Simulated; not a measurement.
# Dielectric response of MgTe (10-10) films, part 4 of 5

Wanted: ε of wurtzite MgTe (10-10) by finite fields on slabs, and the band edges against the vacuum where run.

Plane-wave DFT, LDA, built-in PAW.

So far, gap on the k-mesh (eV): step 2 (relaxing the film, 12 atoms, units 3) 2.42; step 11 (the relaxed film, single point, 16 atoms, units 4) 2.39; step 12 (atoms held, 16 atoms, units 4, field 0.05 V/Å) 2.35; step 13 (atoms held, 16 atoms, units 4, field -0.05 V/Å) 2.35; step 15 (relaxation, 24 atoms, units 6) 2.37.

### Step 17. The relaxed film, single point, 24 atoms, units 6

The next thickness, treated alike, so that differences show the interior and the faces cancel.

input.yaml reads:

```yaml
crystal:
  lattice:
    - [4.54, 0.0, 0.0]
    - [0.0, 7.39, 0.0]
    - [0.0, 0.0, 38.969361777]
  atoms:
    - { symbol: Mg, position: [0.0, 0.0607063562, 0.2520690404] }
    - { symbol: Te, position: [0.0, 0.3981826252, 0.2295459913] }
    - { symbol: Mg, position: [0.5, 0.4880241418, 0.2649924906] }
    - { symbol: Te, position: [0.5, 0.8722521301, 0.2682059901] }
    - { symbol: Mg, position: [0.5, -0.0071142214, 0.3356472682] }
    - { symbol: Te, position: [0.5, 0.3680643262, 0.333223069] }
    - { symbol: Mg, position: [0.0, 0.4889249307, 0.366510232] }
    - { symbol: Te, position: [0.0, 0.8650575803, 0.36767684] }
    - { symbol: Mg, position: [0.0, -0.0080991402, 0.4342777994] }
    - { symbol: Te, position: [0.0, 0.3666300326, 0.433538646] }
    - { symbol: Mg, position: [0.5, 0.4911630636, 0.4663801226] }
    - { symbol: Te, position: [0.5, 0.8662105068, 0.4668878336] }
    - { symbol: Mg, position: [0.5, -0.0088370619, 0.5336199009] }
    - { symbol: Te, position: [0.5, 0.3662103813, 0.533112181] }
    - { symbol: Mg, position: [0.0, 0.4919006161, 0.5657222131] }
    - { symbol: Te, position: [0.0, 0.8666297921, 0.5664613702] }
    - { symbol: Mg, position: [0.0, -0.0110754432, 0.6334897876] }
    - { symbol: Te, position: [0.0, 0.3650572179, 0.6323231639] }
    - { symbol: Mg, position: [0.5, 0.4928852971, 0.6643527264] }
    - { symbol: Te, position: [0.5, 0.8680638469, 0.6667769468] }
    - { symbol: Mg, position: [0.5, -0.0119764805, 0.7350075171] }
    - { symbol: Te, position: [0.5, 0.3722515911, 0.7317939918] }
    - { symbol: Mg, position: [0.0, 0.5607058802, 0.7479308844] }
    - { symbol: Te, position: [0.0, 0.8981820308, 0.7704539937] }
kpoints:
  mp_grid: { grid: [6, 4, 1] }
hamiltonian:
  xc: lda
scf:
  occupations: { method: fixed }
  convergence: { dr2_threshold: 1.0e-09 }
efield:
  axis: 3
  dipole_correction: true
  ramp_position: 0.97
  ramp_width: 0.06
output:
  eigenvalues: true
  dos: { projected: true, e_range: [-7, 7] }
  write_potential: true
  write_density: true
  volumetric_format: npy
checkpoint:
  write: end6.run
  compress: false
  write_wavefunctions: false
```

Started as:

```
> dft run input.yaml --threads 4 --pin off --max-ram 12288MiB --backend cpu --events-out ev --progress --plain --runs-dir out
```

Numbers of over 12 decimals in the logs are rounded to 6 here.

The program printed:

```text
[...]
Crystal: 24 atoms, lattice volume = 1307.445 Å³
Basis set: ecut = 420 eV, 25653 PW (Γ)
Bands: 188, of which v1, the nominal top of the filled ones, is band 156 counted from 1 (155 counted from 0)
Symmetry: 2 space group operations
k-points: 12 of 24 (time reversal used)
[...]
k-point 1: bands = [... 152 lower, 0.1267, 0.1484, 0.1766, 0.1845, 3.1145, 3.1518, 3.2430, 3.3289, ... 28 higher]
  k-point 2: bands = [... 152 lower, 0.0968, 0.0968, 0.1268, 0.1269, 3.1754, 3.1754, 3.4050, 3.4050, ... 28 higher]
  k-point 11: bands = [... 152 lower, -0.3168, -0.3168, -0.0573, -0.0572, 3.2016, 3.2016, 3.4394, 3.4394, ... 28 higher]
[key lines of the parts left out:]
SCF converged after 10 iterations
Free energy (F): -104764.280185 eV
Fermi energy:    0.252912 eV
Dipole field:    D = -0.000006 V/Å  (p = -0.000043 e·Å, saw-weighted, corrected)
Work function:   Φ+ = 6.0338 eV   Φ− = 6.0335 eV
```

The job ended after 2.6 min (4 threads of Arm Neoverse V1, shared host; peak memory 5.7 GiB).

Running mean over 3.932 Å of the planar mean; the ramp of the sawtooth is left out. Electron's electrostatic potential energy less the highest filled level against z:

```csv
z (Å),electron's electrostatic potential energy less the highest filled level (eV)
5.0,6.02
7.5,4.44
10.0,0.384
12.5,0.125
15.0,0.160
17.5,0.251
20.0,0.176
22.5,0.204
25.0,0.243
27.5,-0.320
30.0,1.14
32.5,5.56
35.0,6.03
```

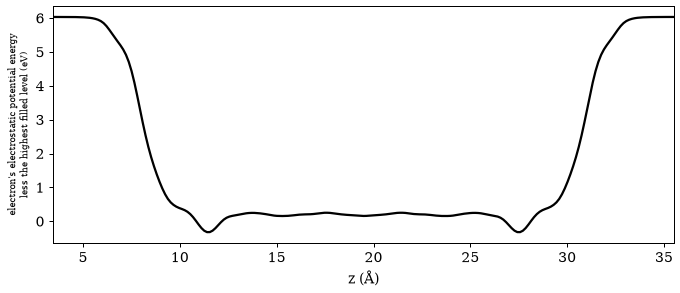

Electron's electrostatic potential energy less the highest filled level against z.

The gap is 2.37 eV, with the valence edge 6.03 eV and the conduction edge 3.66 eV under the upper vacuum level.

### Step 18. Single point, 24 atoms, units 6, field 0.05 V/Å

Changes to input.yaml since step 17:

```diff
@@ -36,3 +36,3 @@
   occupations: { method: fixed }
-  convergence: { dr2_threshold: 1.0e-09 }
+  convergence: { dr2_threshold: 1.0e-10 }
 efield:
@@ -42,5 +42,4 @@
   ramp_width: 0.06
+  amplitude: 0.05
 output:
-  eigenvalues: true
-  dos: { projected: true, e_range: [-7, 7] }
   write_potential: true
@@ -48,5 +47 @@
   volumetric_format: npy
-checkpoint:
-  write: end6.run
-  compress: false
-  write_wavefunctions: false
```

The program printed:

```text
[...]
Crystal: 24 atoms, lattice volume = 1307.445 Å³
Basis set: ecut = 420 eV, 25653 PW (Γ)
Bands: 188, of which v1, the nominal top of the filled ones, is band 156 counted from 1 (155 counted from 0)
Symmetry: 2 space group operations
k-points: 12 of 24 (time reversal used)
[...]
k-point 0: bands = [... 152 lower, 0.1652, 0.1706, 0.2119, 0.3330, 2.6135, 2.9027, 3.1526, 3.2900, ... 28 higher]
  k-point 1: bands = [... 152 lower, 0.0888, 0.1000, 0.2073, 0.2641, 3.0641, 3.1950, 3.2366, 3.3205, ... 28 higher]
  k-point 2: bands = [... 152 lower, 0.0113, 0.0555, 0.1832, 0.2036, 3.1201, 3.2228, 3.3911, 3.4164, ... 28 higher]
  k-point 11: bands = [... 152 lower, -0.4011, -0.2318, -0.1460, 0.0316, 3.1485, 3.2486, 3.4284, 3.4393, ... 28 higher]
[key lines of the parts left out:]
SCF converged after 13 iterations
Free energy (F): -104764.284702 eV
Fermi energy:    0.333015 eV
Dipole field:    D = 0.025006 V/Å  (p = 0.180678 e·Å, saw-weighted, corrected)
```

Run time: 2.7 min. Hardware: 4 threads; peak memory 5.7 GiB.

The dipole is 0.181 e·Å, and the gap on the mesh 2.280 eV.

### Step 19. Single point, 24 atoms, units 6, field -0.05 V/Å

Changes to input.yaml since step 18:

```diff
@@ -42,3 +42,3 @@
   ramp_width: 0.06
-  amplitude: 0.05
+  amplitude: -0.05
 output:
```

The program printed:

```text
[...]
Crystal: 24 atoms, lattice volume = 1307.445 Å³
Basis set: ecut = 420 eV, 25653 PW (Γ)
Bands: 188, of which v1, the nominal top of the filled ones, is band 156 counted from 1 (155 counted from 0)
Symmetry: 2 space group operations
k-points: 12 of 24 (time reversal used)
[...]
k-point 0: bands = [... 152 lower, 0.1652, 0.1706, 0.2119, 0.3330, 2.6135, 2.9027, 3.1526, 3.2900, ... 28 higher]
  k-point 1: bands = [... 152 lower, 0.0888, 0.1000, 0.2073, 0.2641, 3.0641, 3.1950, 3.2366, 3.3205, ... 28 higher]
  k-point 2: bands = [... 152 lower, 0.0113, 0.0555, 0.1832, 0.2036, 3.1201, 3.2228, 3.3911, 3.4164, ... 28 higher]
  k-point 11: bands = [... 152 lower, -0.4011, -0.2318, -0.1460, 0.0316, 3.1485, 3.2486, 3.4284, 3.4393, ... 28 higher]
[key lines of the parts left out:]
SCF converged after 13 iterations
Free energy (F): -104764.284702 eV
Fermi energy:    0.333015 eV
Dipole field:    D = -0.025006 V/Å  (p = -0.180679 e·Å, saw-weighted, corrected)
```

It took 2.7 min on 4 threads; peak memory 5.7 GiB.

The dipole is -0.181 e·Å, and the gap on the mesh 2.280 eV.

### Step 20. Response with the atoms held, 24 atoms, units 6

This step: plane-wave DFT, LDA, built-in PAW; response to a field along the normal, atoms held.

Local field over the applied field, running mean. From the potentials at -0.05 and 0.05 V/Å; running mean over 3.932 Å, taken twice. Local field over applied field against z:

```csv
z (Å),local field over applied field
6,0.858
8,0.532
10,0.247
12,0.171
14,0.175
16,0.178
18,0.178
20,0.178
22,0.178
24,0.177
26,0.172
28,0.189
30,0.369
32,0.717
34,0.943
```

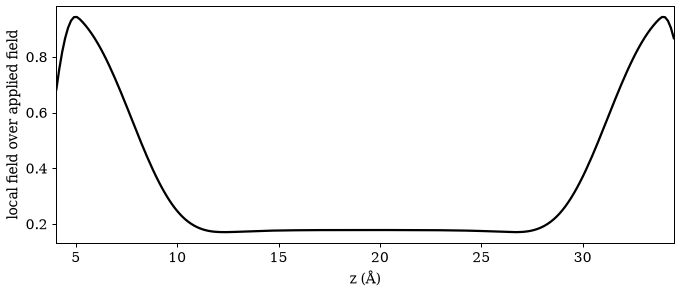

Local field over applied field, plotted against z.

The induced dipole is that of a conductor 19.49 Å thick.

### Step 21. Relaxing in the field, 24 atoms, units 6, field 0.05 V/Å

This step: plane-wave DFT, LDA, built-in PAW.

The same pair of relaxations in the field for this thickness.

Changes to input.yaml since step 19:

```diff
@@ -42,3 +42,6 @@
   ramp_width: 0.06
-  amplitude: -0.05
+  amplitude: 0.05
+relax:
+  f_tol: 0.0006
+  max_steps: 70
 output:
```

The program printed:

```text
[...]
Crystal: 24 atoms, lattice volume = 1307.445 Å³
Basis set: ecut = 420 eV, 25653 PW (Γ)
Bands: 188, of which v1, the nominal top of the filled ones, is band 156 counted from 1 (155 counted from 0)
Symmetry: 2 space group operations
k-points: 12 of 24 (time reversal used)
[...]
- { symbol: Mg, position: [0.0, -0.011525, 0.633486] }
    - { symbol: Te, position: [0.0, 0.364602, 0.632314] }
    - { symbol: Mg, position: [0.5, 0.492439, 0.664421] }
    - { symbol: Te, position: [0.5, 0.867572, 0.666683] }
    - { symbol: Mg, position: [0.5, -0.012948, 0.734990] }
    - { symbol: Te, position: [0.5, 0.371351, 0.731789] }
    - { symbol: Mg, position: [0.0, 0.559318, 0.748213] }
    - { symbol: Te, position: [0.0, 0.897364, 0.770385] }
[key lines of the parts left out:]
SCF converged after 7 iterations
Free energy (F): -104764.285051 eV
Fermi energy:    0.304224 eV
Dipole field:    D = 0.026933 V/Å  (p = 0.194600 e·Å, saw-weighted, corrected)
```

Run time: 8.3 min. Hardware: 4 threads; peak memory 4.9 GiB; 33 min of CPU time.

Step by step:

```csv
step,energy less that of the first step (eV),largest force component (eV/Å)
1,0.0000,0.0175
2,-0.0001,0.0188
3,-0.0003,0.0018
4,-0.0003,0.0009
5,-0.0003,0.0010
6,-0.0003,0.0003
```

The run keeps the 2 symmetry operations that it works with, so distortions that break them were not tested.

The atoms that moved most (Å):

```csv
atom,dx,dy,dz,length
Mg1,0.000,0.014,0.010,0.017
Mg23,0.000,-0.010,0.011,0.015
Mg3,0.000,0.011,-0.001,0.011
Te2,0.000,0.009,-0.003,0.010
Te4,0.000,0.010,-0.002,0.010
Mg21,0.000,-0.007,-0.001,0.007
Te22,0.000,-0.007,0.000,0.007
Te24,0.000,-0.006,-0.003,0.007
```

The relaxed structure:

```xyz
24
Lattice="4.5400 0.0000 0.0000 0.0000 7.3900 0.0000 0.0000 0.0000 38.9694" Properties=species:S:1:pos:R:3
Mg    0.0000    0.4625    9.8334
Te    0.0000    2.9520    8.9420
Mg    2.2700    3.6172   10.3252
Te    2.2700    6.4556   10.4501
Mg    2.2700   -0.0489   13.0820
Te    2.2700    2.7240   12.9806
Mg    0.0000    3.6153   14.2824
Te    0.0000    6.3951   14.3263
Mg    0.0000   -0.0595   16.9247
Te    0.0000    2.7099   16.8917
Mg    2.2700    3.6287   18.1757
Te    2.2700    6.4004   18.1919
Mg    2.2700   -0.0677   20.7954
Te    2.2700    2.7040   20.7734
Mg    0.0000    3.6319   22.0479
Te    0.0000    6.4014   22.0720
Mg    0.0000   -0.0852   24.6865
Te    0.0000    2.6944   24.6409
Mg    2.2700    3.6391   25.8921
Te    2.2700    6.4114   25.9802
Mg    2.2700   -0.0957   28.6421
Te    2.2700    2.7443   28.5173
Mg    0.0000    4.1334   29.1574
Te    0.0000    6.6315   30.0214
```

The relaxation took 6 steps and lowered the energy by 3.5e-4 eV; the largest force on the free atoms ends at 3.1e-4 eV/Å.

The dipole is 0.195 e·Å, and the gap on the mesh 2.316 eV.

### Step 22. Relaxing in the field, 24 atoms, units 6, field -0.05 V/Å

The opposite sign, again from the field-free geometry; the difference of the two cancels what relaxes without a field.

Changes to input.yaml since step 21:

```diff
@@ -42,3 +42,3 @@
   ramp_width: 0.06
-  amplitude: 0.05
+  amplitude: -0.05
 relax:
```

The program printed:

```text
[...]
Crystal: 24 atoms, lattice volume = 1307.445 Å³
Basis set: ecut = 420 eV, 25653 PW (Γ)
Bands: 188, of which v1, the nominal top of the filled ones, is band 156 counted from 1 (155 counted from 0)
Symmetry: 2 space group operations
k-points: 12 of 24 (time reversal used)
[...]
- { symbol: Mg, position: [0.0, -0.010792, 0.633496] }
    - { symbol: Te, position: [0.0, 0.365369, 0.632370] }
    - { symbol: Mg, position: [0.5, 0.493386, 0.664302] }
    - { symbol: Te, position: [0.5, 0.868611, 0.666903] }
    - { symbol: Mg, position: [0.5, -0.010534, 0.735044] }
    - { symbol: Te, position: [0.5, 0.373553, 0.731838] }
    - { symbol: Mg, position: [0.0, 0.562580, 0.747663] }
    - { symbol: Te, position: [0.0, 0.899456, 0.770539] }
[key lines of the parts left out:]
SCF converged after 7 iterations
Free energy (F): -104764.285051 eV
Fermi energy:    0.304225 eV
Dipole field:    D = -0.026933 V/Å  (p = -0.194600 e·Å, saw-weighted, corrected)
```

The job ended after 8.2 min (4 threads; peak memory 4.9 GiB; 33 min of CPU time).

The steps of the relaxation:

```csv
step,energy less that of the first step (eV),largest force component (eV/Å)
1,0.0000,0.0175
2,-0.0001,0.0188
3,-0.0003,0.0018
4,-0.0003,0.0009
5,-0.0003,0.0010
6,-0.0003,0.0003
```

Forces are held to the 2 operations that the run works with; a distortion that breaks them can't arise in this run.

The atoms that moved most (Å):

```csv
atom,dx,dy,dz,length
Mg23,0.000,0.014,-0.010,0.017
Mg1,0.000,-0.010,-0.011,0.015
Mg21,0.000,0.011,0.001,0.011
Te24,0.000,0.009,0.003,0.010
Te22,0.000,0.010,0.002,0.010
Mg3,0.000,-0.007,0.001,0.007
Te4,0.000,-0.007,0.000,0.007
Te2,0.000,-0.006,0.003,0.007
```

The relaxed structure:

```xyz
24
Lattice="4.5400 0.0000 0.0000 0.0000 7.3900 0.0000 0.0000 0.0000 38.9694" Properties=species:S:1:pos:R:3
Mg    0.0000    0.4384    9.8120
Te    0.0000    2.9365    8.9479
Mg    2.2700    3.5993   10.3273
Te    2.2700    6.4393   10.4520
Mg    2.2700   -0.0559   13.0773
Te    2.2700    2.7164   12.9892
Mg    0.0000    3.6098   14.2828
Te    0.0000    6.3894   14.3285
Mg    0.0000   -0.0631   16.9215
Te    0.0000    2.7064   16.8974
Mg    2.2700    3.6273   18.1740
Te    2.2700    6.3990   18.1960
Mg    2.2700   -0.0663   20.7937
Te    2.2700    2.7054   20.7775
Mg    0.0000    3.6355   22.0447
Te    0.0000    6.4049   22.0776
Mg    0.0000   -0.0798   24.6869
Te    0.0000    2.7001   24.6430
Mg    2.2700    3.6461   25.8874
Te    2.2700    6.4190   25.9888
Mg    2.2700   -0.0778   28.6442
Te    2.2700    2.7606   28.5193
Mg    0.0000    4.1575   29.1359
Te    0.0000    6.6470   30.0274
```

The relaxation took 6 steps and lowered the energy by 3.5e-4 eV; the largest force on the free atoms ends at 3.1e-4 eV/Å.

The dipole is -0.195 e·Å, and the gap on the mesh 2.316 eV.

### Step 23. Response with the atoms relaxed, 24 atoms, units 6

This step: plane-wave DFT, LDA, built-in PAW; response to a field along the normal, atoms relaxed.

Numbers from this step:

| Quantity | Value |
| --- | --- |
| equivalent conductor thickness p/(ε₀AE) | 20.99 Å |
| inner field over outer field | 0.1250 |
| local ε in the middle | 7.999 |

Local field over the applied field, running mean. From the potentials at -0.05 and 0.05 V/Å; running mean over 3.932 Å, taken twice. Table of local field over applied field by z:

```csv
z (Å),local field over applied field
5.0,0.951
7.5,0.586
10.0,0.0768
12.5,0.116
15.0,0.132
17.5,0.126
20.0,0.126
22.5,0.124
25.0,0.174
27.5,0.101
30.0,0.283
32.5,0.798
```

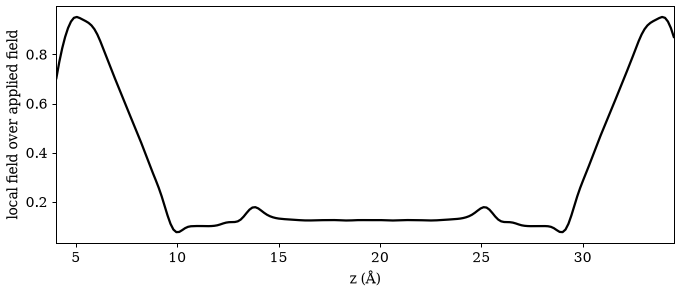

Local field over applied field, plotted against z.

The induced dipole is that of a conductor 20.99 Å thick.

### Step 24. Electronic ε from the series

This step: plane-wave DFT, LDA, built-in PAW; permittivity from the thickness series, atoms held.

Each added layer adds t(1 − 1/ε) to the dipole term, so the slope against thickness gives ε without a choice of where the film ends.

This step gave:

| Property | Result |
| --- | --- |
| slope | 0.8227 |
| intercept of the fit | 2.149 Å |
| ε of the interior | 5.641 |

Equivalent conductor thickness against distance between the outer atoms:

```csv
distance between the outer atoms (Å),equivalent conductor thickness (Å)
9.49,9.95
13.34,13.1
21.08,19.5
```

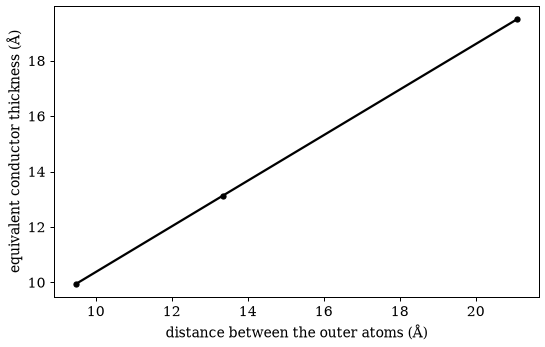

Equivalent conductor thickness against distance between the outer atoms.

By hand, from the thinnest and the thickest film: slope = (19.489 − 9.953) / (21.079 − 9.489) = 0.823, so ε = 1/(1 − 0.823) = 5.64.

### Step 25. Static ε from the series

This step: plane-wave DFT, LDA, built-in PAW; permittivity from the thickness series, atoms relaxed.

The same fit for the relaxed films. The nearer its slope lies to 1, the more ε hangs on small errors.

This step gave:

```yaml
slope: 0.8797
intercept_of_the_fit: 2.448 Å
eps_of_the_interior: 8.312
```

Table of equivalent conductor thickness by distance between the outer atoms:

```csv
distance between the outer atoms (Å),equivalent conductor thickness (Å)
9.49,10.8
21.08,21.0
```

By hand, from the thinnest and the thickest film: slope = (20.991 − 10.797) / (21.079 − 9.491) = 0.880, so ε = 1/(1 − 0.880) = 8.31. One nm of such a film has the capacitance of 3.9/8.31 = 0.47 nm of SiO₂ (its equivalent oxide thickness).

(Part 4 of 5 ends here.)

[Logs are printed without paths, hosts, clocks, repeated set-up lines and the standing remarks that a program may print on its own settings, such as how far it seeks lower states.]

[Hosts, paths, dates, database ids (printed as entryN), source tags and the programs' standing remarks are cut or masked in the printed files.]

[Maps of the electrostatic potential energy from the program leave out the sawtooth potential of an applied field or a dipole correction, so their vacuum need not be flat; planar profiles and work functions include it.]
